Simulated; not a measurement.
The neutral einsteinium atom in the configuration [Rn] 5f11 7s2 (high spin). It is put inside a hard spherical wall of varying radius. Method: scalar-relativistic Kohn-Sham, LDA (Slater exchange, Perdew-Wang correlation), spin-polarised, spherical densities, finite nucleus; computed with the in-house radial solver. Wanted, and plotted below: the pressure on the wall (left axis) and the energy above the free species (right axis).

The pressure grows from 1.5 GPa at 7 bohr through 150 GPa at 4 bohr to 280000 GPa at 1.5 bohr, and the energy above the free species from 0.851 eV through 21.7 eV to 2496 eV. The pressure is −dE/dV with V = 4πR³/3.

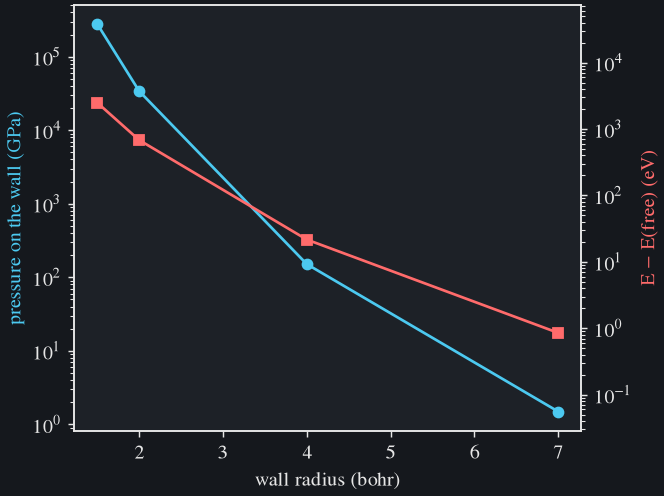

Cost: 7 timed runs behind this took 0.22 to 0.39 s of wall time each (median 0.28 s), on one thread (processor not recorded).
